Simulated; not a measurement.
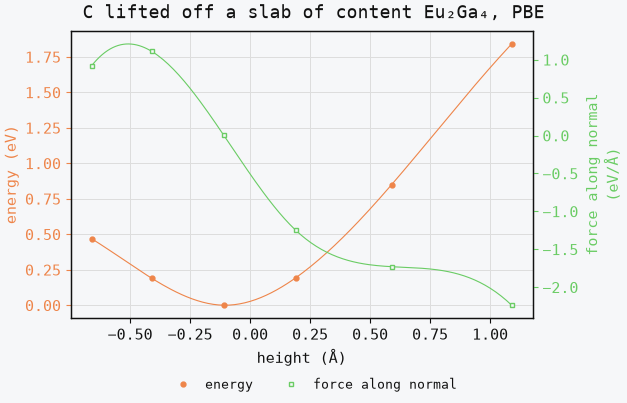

Plotted: energy and force along normal against height for C lifted off a slab of content Eu₂Ga₄.

Starting cell:
```yaml
crystal:
  lattice:
    - [4.32140, 0.00000, 0.00000]
    - [0.00000, 4.44540, 0.00000]
    - [0.00000, 0.00000, 25.23750]
  atoms:
    - { symbol: Ga, position: [0.00000, 0.50000, 0.33680] }
    - { symbol: Eu, position: [0.50000, 0.00000, 0.38623] }
    - { symbol: Ga, position: [0.00000, 0.50000, 0.43566] }
    - { symbol: Ga, position: [0.50000, 0.50000, 0.48612] }
    - { symbol: Eu, position: [0.00000, 0.00000, 0.53724] }
    - { symbol: Ga, position: [0.50000, 0.50000, 0.58629] }
    - { symbol: C, position: [0.50000, 0.00000, 0.58195] }
```

Method: energy and normal force of an adatom against its height over the highest atom of the given rigid slab, above its best place, energies count from the best place, plane waves with PAW datasets, Γ-centred k mesh. Level: PBE, collinear spin.

- wave cutoff: 420 eV
- k mesh: 7×7×1
- occupations: Gaussian
- smearing width: 0.1 eV
- boundary: dipole corrected
- magnetic start: parallel
- adsorbate: C

Where does the curve of the energy have its lowest point?

The lowest computed point is at height −0.11 Å (0.000 eV).

What does the force along normal do across the range?

It goes from 0.922 eV/Å at height −0.66 Å to −2.238 eV/Å at 1.09 Å, not monotonically, with a high of 1.110 eV/Å at −0.41 Å, and changes sign near −0.11 Å.

Keep in mind: f shell without a Hubbard U; no spin-orbit coupling, which matters for these elements; state may not be the lowest; xc potential rough in thin density.

Wall time of the runs with 7 atoms in the input: PBE single point (5 runs), 67 s to 1.9 min each; PBE relaxation, 4 min. They ran on 4 threads of Arm Neoverse V1. Launch command: `dft run input.yaml --threads 4 --pin off --max-ram 10240MiB --backend cpu --events-out ev --progress --plain --runs-dir out`. This isn't a like-for-like benchmark. The hosts were shared, so the times are rough. The program was a development build.
